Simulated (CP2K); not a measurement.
**C2H3ClSi (SMILES ClC1=C[SiH2]1) at GFN2-xTB**

What is the energy change on altering one bond length of C2H3ClSi at GFN2-xTB? 

The results are computed with CP2K 2026.2.

2 further runs of the same task are left out: 2 set aside as unsound or not needed.

**1. Starting point**

C2H3ClSi has 7 atoms, charge 0, and is taken as a singlet. SMILES: `ClC1=C[SiH2]1`. Geometry: relaxed at PBE0-D4/def2-TZVP.

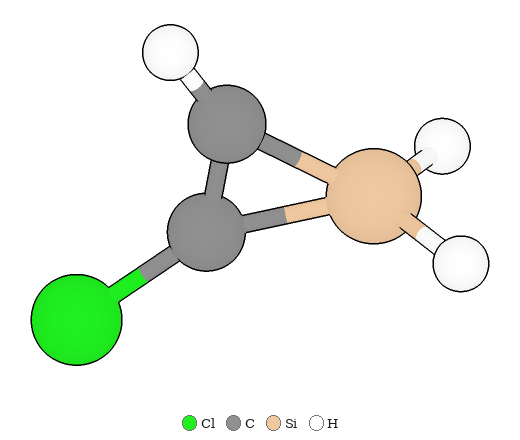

The structure, seen from a chosen angle (chlorine green, carbon grey, silicon light orange, hydrogen white).

**2. The energy at GFN2-xTB**

job.inp

```
&GLOBAL
   PROJECT_NAME job
   RUN_TYPE ENERGY
   PRINT_LEVEL MEDIUM
&END
&FORCE_EVAL
   METHOD QS
   &DFT
      CHARGE 0
      MULTIPLICITY 1
      &QS
         METHOD XTB
         EPS_DEFAULT 1.0E-10
         &XTB
            GFN_TYPE TBLITE
            &TBLITE
               METHOD GFN2
            &END
            CHECK_ATOMIC_CHARGES F
         &END
      &END
      ! cluster boundary conditions
      &POISSON
         PERIODIC NONE
         POISSON_SOLVER ANALYTIC
      &END
      &SCF
         SCF_GUESS ATOMIC
         EPS_SCF 1.0E-07
         MAX_SCF 150
         ADDED_MOS 4
         &DIAGONALIZATION
            ALGORITHM STANDARD
         &END
         &MIXING
            METHOD DIRECT_P_MIXING
            ALPHA 0.4
         &END
      &END
      ! extra output
      &PRINT
         &MOMENTS
            PERIODIC F
            REFERENCE COM
            MAX_MOMENT 1
         &END
         &MO ON
            ENERGIES T
            OCCUPATION_NUMBERS T
            NDIGITS 6
            &EACH
               QS_SCF 0
            &END
            ADD_LAST NUMERIC
         &END
         &HIRSHFELD OFF
         &END
      &END
   &END
   &SUBSYS
      &CELL
         ABC [angstrom] 18.9 20.3 18.8
         PERIODIC NONE
      &END
      &COORD
         UNIT bohr
         Cl    -2.2094678    -4.3337089     0.7776223
         C     -0.6765220    -1.5493864     0.3084033
         C      1.5813228    -0.6236096     0.8819352
         Si    -0.3513001     1.6470853    -0.8294008
         H      3.2645019    -1.2732975     1.8436168
         H     -1.5832125     3.8008062     0.4701639
         H      0.0903289     2.2037986    -3.5387011
      &END
      &TOPOLOGY
         &CENTER_COORDINATES
         &END
      &END
   &END
&END
```

On the command line:

```
$ OMP_NUM_THREADS=1 cp2k.psmp job.inp > job.out
```

Standard output:

```text
CP2K| version string:                                       CP2K version 2026.2
[...]
 GLOBAL| Method name                                                        CP2K
[...]
 GLOBAL| Run type                                                         ENERGY
[...]
                             - Atoms:                                          7
[...]
                             - Spherical basis functions:                     29
[...]
 Number of electrons:                                                         22
[...]
  *** SCF run converged in    21 steps ***
[...]
  Fermi energy:                                                -0.26149131805206
[...]
 TB_DIPOLE| Moment [Debye]          0.71219715       2.64713951      -0.75723289
 TB_DIPOLE| Derivative [a.u.]       0.00000000       0.00000000       0.00000000
[...]
 ENERGY| Total FORCE_EVAL ( QS ) energy [hartree]            -11.982277920997578
[...]
```

Run time: 0.24 s. Hardware: 1 thread of Arm Neoverse V2, shared host.

**3. The distorted shape**

run.inp

```
&GLOBAL
 PROJECT run
 RUN_TYPE ENERGY
 PRINT_LEVEL MEDIUM
&END GLOBAL

&FORCE_EVAL
 METHOD QS
 &DFT
  CHARGE 0
  MULTIPLICITY 1
  &QS
   METHOD XTB
   EPS_DEFAULT 1.0E-10
   &XTB
    GFN_TYPE TBLITE
    &TBLITE
     METHOD GFN2
    &END TBLITE
    CHECK_ATOMIC_CHARGES F
   &END XTB
  &END QS
  &POISSON
   PERIODIC NONE
   POISSON_SOLVER ANALYTIC
  &END POISSON
  &SCF
   SCF_GUESS ATOMIC
   EPS_SCF 1.0E-07
   MAX_SCF 150
   ADDED_MOS 4
   &DIAGONALIZATION
    ALGORITHM STANDARD
   &END DIAGONALIZATION
   &MIXING
    METHOD DIRECT_P_MIXING
    ALPHA 0.4
   &END MIXING
  &END SCF
  &PRINT
   &MOMENTS
    PERIODIC F
    REFERENCE COM
    MAX_MOMENT 1
   &END MOMENTS
   &MO ON
    ENERGIES T
    OCCUPATION_NUMBERS T
    NDIGITS 6
    &EACH
     QS_SCF 0
    &END EACH
    ADD_LAST NUMERIC
   &END MO
   &HIRSHFELD OFF
   &END HIRSHFELD
  &END PRINT
 &END DFT
 &SUBSYS
  &CELL
   ABC [angstrom] 19.6 20.3 19.3
   PERIODIC NONE
  &END CELL
  &COORD
   UNIT bohr
   Cl    -3.5559581    -3.8139794     0.0083072
   C     -2.0230123    -1.0296570    -0.4609118
   C      0.2348325    -0.1038801     0.1126201
   Si    -1.6977904     2.1668148    -1.5987159
   H      3.2645019    -1.2732975     1.8436168
   H     -2.9297029     4.3205356    -0.2991512
   H     -1.2561614     2.7235281    -4.3080162
  &END COORD
  &TOPOLOGY
   &CENTER_COORDINATES
   &END CENTER_COORDINATES
  &END TOPOLOGY
 &END SUBSYS
&END FORCE_EVAL
```

On the command line:

```
$ OMP_NUM_THREADS=1 cp2k.psmp run.inp > run.out
```

Standard output:

```text
CP2K| version string:                                       CP2K version 2026.2
[...]
 GLOBAL| Method name                                                        CP2K
[...]
 GLOBAL| Run type                                                         ENERGY
[...]
                             - Atoms:                                          7
[...]
                             - Spherical basis functions:                     29
[...]
 Number of electrons:                                                         22
[...]
  *** SCF run converged in    27 steps ***
[...]
  Fermi energy:                                                -0.32451638897799
[...]
 TB_DIPOLE| Moment [Debye]         -0.73876091       3.09324601      -1.54074126
 TB_DIPOLE| Derivative [a.u.]       0.00000000       0.00000000       0.00000000
[...]
 ENERGY| Total FORCE_EVAL ( QS ) energy [hartree]            -11.875735736898088
[...]
```

Wall time 0.24 s (1 thread of Arm Neoverse V2, shared host).

**4. Results**

At GFN2-xTB:

| quantity | value |
| --- | --- |
| first shape: total energy | -11.98228 Eh |
| first shape: dipole moment (from atomic charges alone) | 2.84 D |
| first shape: HOMO energy | -10.08 eV |
| first shape: LUMO energy | -6.22 eV |
| first shape: HOMO–LUMO gap | 3.86 eV |
| first shape: dispersion energy | -11.44 kJ/mol |
| distorted shape: total energy | -11.87574 Eh |
| distorted shape: dipole moment (from atomic charges alone) | 3.53 D |
| distorted shape: HOMO energy | -10.14 eV |
| distorted shape: LUMO energy | -7.93 eV |
| distorted shape: HOMO–LUMO gap | 2.21 eV |
| distorted shape: dispersion energy | -12.47 kJ/mol |
| energy change with the C3–H5 bond stretched from 1.082 to 1.947 Å | 2.899 eV |

What this shows: One bond (distorted shape) is far stretched, which a spin-restricted single reference describes badly. With the C3–H5 bond stretched from 1.082 to 1.947 Å the energy rises by 2.90 eV (280 kJ/mol). The first shape isn't relaxed at this level, so the change isn't measured from a minimum. A restricted reference can't describe the breaking bond well at this length. The dipole (first shape) comes from point charges on the atoms alone, without atomic dipoles, so it is partial. The dipole (distorted shape) comes from point charges on the atoms alone, without atomic dipoles, so it is partial.
